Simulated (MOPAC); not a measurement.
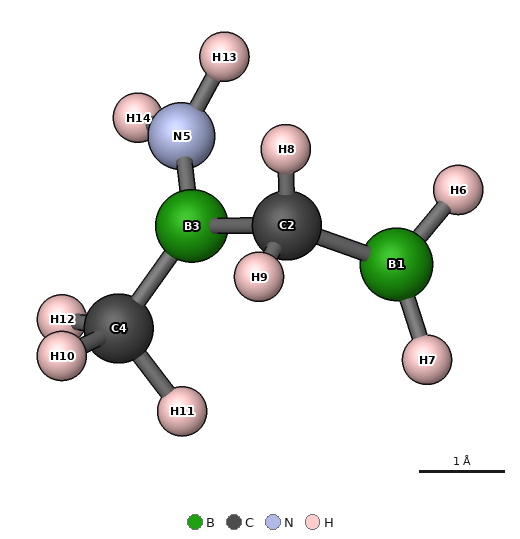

The structure (ball-and-stick view, seen at a tilt; atoms are numbered from 1 in the order of the input). Bond lengths as drawn: B–C 1.52 to 1.72 Å, B–H 1.19 to 1.26 Å, B–N 1.37 Å, C–H 0.92 to 1.26 Å and H–N 0.85 to 1.09 Å.

**Excited-state calculation of C2H9B2N (part 1 of 3)**

The run: excited-state calculation of C2H9B2N. Method and program: PM7-, closed shell, COSMO solvent methanol (MOPAC 23.2.5).

The atoms were displaced at random from an optimised geometry.

**Input (run.mop)**
```
PM7- ROOT=3 EPS=32.6 CISDT C.I.=(6,4) ITRY=100 SHIFT=-5 MECI SINGLET 1SCF NOMM AUX(PRECISION=9) THREADS=1
C2H9B2N, PM7-

B     0.000000  0    0.000000  0    0.000000  0   0   0   0
C     1.553286  1    0.000000  0    0.000000  0   1   0   0
B     1.715957  1  101.588850  1    0.000000  0   2   1   0
C     1.523460  1  121.566000  1   93.035790  1   3   2   1
N     1.369649  1  116.570670  1  177.290410  1   3   4   2
H     1.255934  1  117.805090  1   88.947860  1   1   2   3
H     1.188344  1  118.934130  1 -176.113640  1   1   6   2
H     0.946745  1  115.472740  1  154.928750  1   2   1   7
H     0.919170  1  115.796040  1 -113.629280  1   2   8   3
H     1.179090  1  113.328600  1 -124.563440  1   4   3   5
H     1.256796  1  105.153210  1  118.384200  1   4  10   3
H     1.052686  1  104.471590  1  115.033160  1   4  10  11
H     1.093118  1  120.195990  1  173.310510  1   5   3   4
H     0.850527  1  102.234830  1  169.259340  1   5  13   3
```

Hardware: 1 thread of Arm Neoverse N1, 54 GiB of memory available, shared host.

Run as:
```bash
mopac run.mop
```

**Output**
```
MOPAC v23.2.5
PM7- CALCULATION RESULTS

 *  PM7        - The PM7 Hamiltonian to be used
 *  NOMM       - DO NOT MAKE MM CORRECTION TO CONH BARRIER
 *  CISDT      - C.I. USES 1, 2 AND 3 ELECTRON EXCITATIONS
 *  SINGLET    - SPIN STATE DEFINED AS A SINGLET
 *  C.I.=(N,M) - 4 DOUBLY FILLED LEVELS USED IN A C.I. INVOLVING 6 M.O.'S
 *  ROOT       - IN A C.I. CALCULATION, ROOT "3" TO BE OPTIMIZED.
 *  EPS=32.6   - USE COSMO IMPLICIT SOLVATION MODEL
 *  1SCF       - DO 1 SCF AND THEN STOP
 *  THREADS=1  - MULTI-THREADING NOT USED
 *  SHIFT      - A DAMPING FACTOR OF   -5.00 DEFINED
 *  ITRY=      - DO A MAXIMUM OF   100 ITERATIONS FOR SCF
 *  AUX        - OUTPUT AUXILIARY INFORMATION
 *  MECI       - M.E.C.I. WORKING TO BE PRINTED
PM7- ROOT=3 EPS=32.6 CISDT C.I.=(6,4) ITRY=100 SHIFT=-5 MECI SINGLET 1SCF NOMM AUX(PRECISION=9) THREADS=1
 C2H9B2N, PM7-

  ATOM    CHEMICAL      BOND LENGTH      BOND ANGLE     TWIST ANGLE
 NUMBER    SYMBOL       (ANGSTROMS)      (DEGREES)       (DEGREES)
   (I)                     NA:I           NB:NA:I       NC:NB:NA:I       NA    NB    NC
     1       B          0.00000000       0.0000000       0.0000000        0     0     0
     2       C          1.55328600  *    0.0000000       0.0000000        1     0     0
     3       B          1.71595700  *  101.5888500  *    0.0000000        2     1     0
     4       C          1.52346000  *  121.5660000  *   93.0357900  *     3     2     1
     5       N          1.36964900  *  116.5706700  *  177.2904100  *     3     4     2
     6       H          1.25593400  *  117.8050900  *   88.9478600  *     1     2     3
     7       H          1.18834400  *  118.9341300  * -176.1136400  *     1     6     2
     8       H          0.94674500  *  115.4727400  *  154.9287500  *     2     1     7
     9       H          0.91917000  *  115.7960400  * -113.6292800  *     2     8     3
    10       H          1.17909000  *  113.3286000  * -124.5634400  *     4     3     5
    11       H          1.25679600  *  105.1532100  *  118.3842000  *     4    10     3
    12       H          1.05268600  *  104.4715900  *  115.0331600  *     4    10    11
    13       H          1.09311800  *  120.1959900  *  173.3105100  *     5     3     4
    14       H          0.85052700  *  102.2348300  *  169.2593400  *     5    13     3

          CARTESIAN COORDINATES

    NO.       ATOM           X           Y           Z

     1         B          0.0000      0.0000      0.0000
     2         C          1.5533      0.0000      0.0000
     3         B          1.8980      1.6810      0.0000
     4         C          2.1256      2.4484      1.2962
     5         N          1.9261      2.4121     -1.1578
     6         H         -0.5858      0.0204     -1.1107
     7         H         -0.6496     -0.0887      0.9911
     8         H          1.9605     -0.2917     -0.8034
     9         H          1.9270     -0.3193      0.7767
    10         H          3.0126      2.0190      1.9435
    11         H          1.1035      2.3263      2.0174
    12         H          2.3520      3.4704      1.1846
    13         H          1.8793      1.9089     -2.1271
    14         H          2.1280      3.2085     -1.3778

           Empirical Formula: C2 H9 N B2  =    14 atoms

      MOLECULAR POINT GROUP   :   C1

 SINGLET STATE CALCULATION

      RHF CALCULATION, NO. OF DOUBLY OCCUPIED LEVELS = 14

 -------------------------------------------------------------------------------
 PM7- ROOT=3 EPS=32.6 CISDT C.I.=(6,4) ITRY=100 SHIFT=-5 MECI SINGLET 1SCF NOMM AUX(PRECISION=9) THREADS=1
 C2H9B2N, PM7-

     1SCF WAS SPECIFIED, SO BFGS WAS NOT USED
     SCF FIELD WAS ACHIEVED

                              PM7- CALCULATION

          FINAL HEAT OF FORMATION =        112.70658 KCAL/MOL =     471.56433 KJ/MOL
          VAN DER WAALS AREA      =        130.38 SQUARE ANGSTROMS

          DIELECTRIC ENERGY       =         -0.22225 EV
          COSMO AREA              =        130.38 SQUARE ANGSTROMS
          COSMO VOLUME            =        118.92 CUBIC ANGSTROMS

          IONIZATION POTENTIAL    =         10.546770 EV          STATE:   3 SINGLET A
          HOMO LUMO ENERGIES (EV) =        -10.547 -0.488
          NO. OF FILLED LEVELS    =         14
          MOLECULAR WEIGHT        =         68.7198         POINT GROUP:  C1

          MOLECULAR DIMENSIONS (Angstroms)

            Atom       Atom       Distance
            H    10    H     6     5.12562
            H    14    H     7     4.56845
            H     8    H    11     3.20388

          SCF CALCULATIONS        =          2

          WALL-CLOCK TIME         =      0.031 SECONDS
          COMPUTATION TIME        =      0.035 SECONDS

  ATOM    CHEMICAL      BOND LENGTH      BOND ANGLE     TWIST ANGLE
 NUMBER    SYMBOL       (ANGSTROMS)      (DEGREES)       (DEGREES)
   (I)                     NA:I           NB:NA:I       NC:NB:NA:I       NA    NB    NC
     1       B          0.00000000       0.0000000       0.0000000        0     0     0
     2       C          1.55328600  *    0.0000000       0.0000000        1     0     0
     3       B          1.71595700  *  101.5888500  *    0.0000000        2     1     0
     4       C          1.52346000  *  121.5660000  *   93.0357900  *     3     2     1
     5       N          1.36964900  *  116.5706700  *  177.2904100  *     3     4     2
     6       H          1.25593400  *  117.8050900  *   88.9478600  *     1     2     3
     7       H          1.18834400  *  118.9341300  * -176.1136400  *     1     6     2
     8       H          0.94674500  *  115.4727400  *  154.9287500  *     2     1     7
     9       H          0.91917000  *  115.7960400  * -113.6292800  *     2     8     3
    10       H          1.17909000  *  113.3286000  * -124.5634400  *     4     3     5
    11       H          1.25679600  *  105.1532100  *  118.3842000  *     4    10     3
    12       H          1.05268600  *  104.4715900  *  115.0331600  *     4    10    11
    13       H          1.09311800  *  120.1959900  *  173.3105100  *     5     3     4
    14       H          0.85052700  *  102.2348300  *  169.2593400  *     5    13     3

                             CARTESIAN COORDINATES

   1    B        0.000000000     0.000000000     0.000000000
   2    C        1.553286000     0.000000000     0.000000000
   3    B        1.897999948     1.680976121     0.000000000
   4    C        2.125550605     2.448410153     1.296223776
   5    N        1.926050862     2.412109431    -1.157840928
   6    H       -0.585849532     0.020399079    -1.110735979
   7    H       -0.649632504    -0.088703344     0.991095752
   8    H        1.960463622    -0.291724283    -0.803386222
   9    H        1.926965635    -0.319311637     0.776709146
  10    H        3.012636789     2.019025072     1.943494803
  11    H        1.103540059     2.326275444     2.017412893
  12    H        2.352020951     3.470366298     1.184578650
  13    H        1.879282306     1.908885089    -2.127111233
  14    H        2.128028009     3.208494094    -1.377779278

           Empirical Formula: C2 H9 N B2  =    14 atoms

      MOLECULAR POINT GROUP   :   C1

                  EIGENVALUES
 -36.22109 -25.49458 -23.45501 -17.51995 -16.15964 -15.10983 -14.92479 -13.49800
 -13.12305 -11.98313 -11.66430 -11.23815 -10.58777 -10.54677  -0.48753   0.18236
   2.21445   2.71382   3.33206   3.83044   4.87597   5.12404   5.75623   6.32589
   6.39201   7.15090   7.17400   7.72581   8.26985

              NET ATOMIC CHARGES AND DIPOLE CONTRIBUTIONS

  ATOM NO.   TYPE          CHARGE      No. of ELECS.   s-Pop       p-Pop
    1          B          -0.059308        3.0593     0.78225     2.27705
    2          C          -0.190815        4.1908     1.02884     3.16198
    3          B          -0.324360        3.3244     0.64935     2.67501
    4          C          -0.376260        4.3763     1.06366     3.31259
    5          N          -0.452269        5.4523     1.49751     3.95476
    6          H           0.052050        0.9480     0.94795
    7          H           0.040677        0.9593     0.95932
    8          H           0.139351        0.8606     0.86065
    9          H           0.134504        0.8655     0.86550
   10          H           0.147082        0.8529     0.85292
   11          H           0.162856        0.8371     0.83714
   12          H           0.155233        0.8448     0.84477
   13          H           0.301838        0.6982     0.69816
   14          H           0.269422        0.7306     0.73058
 DIPOLE           X         Y         Z       TOTAL
 POINT-CHG.     0.101     0.056    -0.980     0.987
 HYBRID         0.597     0.285    -0.722     0.979
 SUM            0.699     0.340    -1.702     1.871

          ATOMIC ORBITAL ELECTRON POPULATIONS

     Atom    s        px        py        pz
    1  B   0.78225   0.95849   0.20510   1.11347
    2  C   1.02884   1.12556   0.87711   1.15930
    3  B   0.64935   1.25295   0.66412   0.75794
    4  C   1.06366   1.16189   1.09112   1.05959
    5  N   1.49751   1.55793   1.20357   1.19327
    6  H   0.94795
    7  H   0.95932
    8  H   0.86065
    9  H   0.86550
   10  H   0.85292
   11  H   0.83714
   12  H   0.84477
   13  H   0.69816
   14  H   0.73058

          MULTI-ELECTRON CONFIGURATION INTERACTION CALCULATION

          COMPONENT OF SPIN  =  0.0

           NO OF CONFIGURATIONS CONSIDERED = 189

 CONFIGURATIONS CONSIDERED IN C.I.
 M.O. NUMBER :        11  12  13  14  15  16
          ENERGY

              1        1   1   1   1   0   0
          0.0000       1   1   1   1   0   0

              2        1   1   1   1   0   0
          5.2618       1   1   1   0   1   0

              3        1   1   1   1   0   0
          5.2533       1   1   1   0   0   1

              4        1   1   1   1   0   0
          4.9195       1   1   0   1   1   0

              5        1   1   1   1   0   0
          5.0519       1   1   0   1   0   1

              6        1   1   1   1   0   0
          9.6040       1   1   0   0   1   1

              7        1   1   1   1   0   0
          4.8564       1   0   1   1   1   0

              8        1   1   1   1   0   0
          6.5299       1   0   1   1   0   1

              9        1   1   1   1   0   0
          9.4430       1   0   1   0   1   1

             10        1   1   1   1   0   0
          9.5078       1   0   0   1   1   1

             11        1   1   1   1   0   0
          6.5038       0   1   1   1   1   0

             12        1   1   1   1   0   0
          6.2395       0   1   1   1   0   1

             13        1   1   1   1   0   0
         11.3266       0   1   1   0   1   1

             14        1   1   1   1   0   0
         10.6859       0   1   0   1   1   1

             15        1   1   1   1   0   0
         10.2016       0   0   1   1   1   1

             16        1   1   1   0   1   0
          5.2618       1   1   1   1   0   0

             17        1   1   1   0   1   0
         13.1243       1   1   1   0   1   0

             18        1   1   1   0   1   0
         11.9002       1   1   1   0   0   1

             19        1   1   1   0   1   0
         10.8802       1   1   0   1   1   0

             20        1   1   1   0   1   0
          9.7970       1   1   0   1   0   1

             21        1   1   1   0   1   0
         16.9498       1   1   0   0   1   1

             22        1   1   1   0   1   0
          9.0283       1   0   1   1   1   0

             23        1   1   1   0   1   0
          9.4861       1   0   1   1   0   1

             24        1   1   1   0   1   0
         14.9999       1   0   1   0   1   1

             25        1   1   1   0   1   0
         13.1630       1   0   0   1   1   1

             26        1   1   1   0   1   0
         12.8954       0   1   1   1   1   0

             27        1   1   1   0   1   0
         11.4154       0   1   1   1   0   1

             28        1   1   1   0   1   0
         19.1032       0   1   1   0   1   1

             29        1   1   1   0   1   0
         16.5608       0   1   0   1   1   1

             30        1   1   1   0   1   0
         14.2876       0   0   1   1   1   1

             31        1   1   1   0   0   1
          5.2533       1   1   1   1   0   0

             32        1   1   1   0   0   1
         11.9002       1   1   1   0   1   0

             33        1   1   1   0   0   1
         11.3835       1   1   1   0   0   1

             34        1   1   1   0   0   1
         10.2709       1   1   0   1   1   0

             35        1   1   1   0   0   1
          9.8951       1   1   0   1   0   1

             36        1   1   1   0   0   1
         15.8322       1   1   0   0   1   1

             37        1   1   1   0   0   1
          9.7870       1   0   1   1   1   0

             38        1   1   1   0   0   1
         10.9522       1   0   1   1   0   1

             39        1   1   1   0   0   1
         15.2503       1   0   1   0   1   1

             40        1   1   1   0   0   1
         14.0282       1   0   0   1   1   1

             41        1   1   1   0   0   1
         11.8308       0   1   1   1   1   0

             42        1   1   1   0   0   1
         11.0582       0   1   1   1   0   1

             43        1   1   1   0   0   1
         17.5303       0   1   1   0   1   1

             44        1   1   1   0   0   1
         15.6026       0   1   0   1   1   1

             45        1   1   1   0   0   1
         14.6975       0   0   1   1   1   1

             46        1   1   0   1   1   0
          4.9195       1   1   1   1   0   0

             47        1   1   0   1   1   0
         10.8802       1   1   1   0   1   0

             48        1   1   0   1   1   0
         10.2709       1   1   1   0   0   1

             49        1   1   0   1   1   0
         10.8363       1   1   0   1   1   0

             50        1   1   0   1   1   0
         10.3678       1   1   0   1   0   1

             51        1   1   0   1   1   0
         15.6188       1   1   0   0   1   1

             52        1   1   0   1   1   0
          9.1669       1   0   1   1   1   0

             53        1   1   0   1   1   0
         10.2394       1   0   1   1   0   1

             54        1   1   0   1   1   0
         13.8515       1   0   1   0   1   1

             55        1   1   0   1   1   0
         14.2147       1   0   0   1   1   1

             56        1   1   0   1   1   0
         12.3542       0   1   1   1   1   0

             57        1   1   0   1   1   0
         11.4890       0   1   1   1   0   1

             58        1   1   0   1   1   0
         17.2750       0   1   1   0   1   1

             59        1   1   0   1   1   0
         16.9326       0   1   0   1   1   1

             60        1   1   0   1   1   0
         14.8420       0   0   1   1   1   1

             61        1   1   0   1   0   1
          5.0519       1   1   1   1   0   0

             62        1   1   0   1   0   1
          9.7970       1   1   1   0   1   0

             63        1   1   0   1   0   1
          9.8951       1   1   1   0   0   1

             64        1   1   0   1   0   1
         10.3678       1   1   0   1   1   0

             65        1   1   0   1   0   1
         10.6068       1   1   0   1   0   1

             66        1   1   0   1   0   1
         14.6421       1   1   0   0   1   1

             67        1   1   0   1   0   1
         10.0664       1   0   1   1   1   0

             68        1   1   0   1   0   1
         11.8464       1   0   1   1   0   1

             69        1   1   0   1   0   1
         14.2427       1   0   1   0   1   1

             70        1   1   0   1   0   1
         15.2207       1   0   0   1   1   1

             71        1   1   0   1   0   1
         11.4304       0   1   1   1   1   0

             72        1   1   0   1   0   1
         11.2726       0   1   1   1   0   1

             73        1   1   0   1   0   1
         15.8430       0   1   1   0   1   1

             74        1   1   0   1   0   1
         16.1154       0   1   0   1   1   1

             75        1   1   0   1   0   1
         15.3927       0   0   1   1   1   1

             76        1   1   0   0   1   1
          9.6040       1   1   1   1   0   0

             77        1   1   0   0   1   1
         16.9498       1   1   1   0   1   0

             78        1   1   0   0   1   1
         15.8322       1   1   1   0   0   1

             79        1   1   0   0   1   1
         15.6188       1   1   0   1   1   0

             80        1   1   0   0   1   1
         14.6421       1   1   0   1   0   1

             81        1   1   0   0   1   1
         13.5286       1   0   1   1   1   0

             82        1   1   0   0   1   1
         14.0929       1   0   1   1   0   1

             83        1   1   0   0   1   1
         17.1123       0   1   1   1   1   0

             84        1   1   0   0   1   1
         15.7388       0   1   1   1   0   1

             85        1   0   1   1   1   0
          4.8564       1   1   1   1   0   0

             86        1   0   1   1   1   0
          9.0283       1   1   1   0   1   0

             87        1   0   1   1   1   0
          9.7870       1   1   1   0   0   1

             88        1   0   1   1   1   0
          9.1669       1   1   0   1   1   0

             89        1   0   1   1   1   0
         10.0664       1   1   0   1   0   1

             90        1   0   1   1   1   0
         13.5286       1   1   0   0   1   1

             91        1   0   1   1   1   0
          9.8083       1   0   1   1   1   0

             92        1   0   1   1   1   0
         12.2489       1   0   1   1   0   1

             93        1   0   1   1   1   0
         14.0721       1   0   1   0   1   1

             94        1   0   1   1   1   0
         14.6177       1   0   0   1   1   1

             95        1   0   1   1   1   0
         10.3993       0   1   1   1   1   0

             96        1   0   1   1   1   0
         10.9021       0   1   1   1   0   1

             97        1   0   1   1   1   0
         14.8992       0   1   1   0   1   1

             98        1   0   1   1   1   0
         14.7394       0   1   0   1   1   1

             99        1   0   1   1   1   0
         14.9596       0   0   1   1   1   1

            100        1   0   1   1   0   1
          6.5299       1   1   1   1   0   0

            101        1   0   1   1   0   1
          9.4861       1   1   1   0   1   0

            102        1   0   1   1   0   1
         10.9522       1   1   1   0   0   1

            103        1   0   1   1   0   1
         10.2394       1   1   0   1   1   0
```
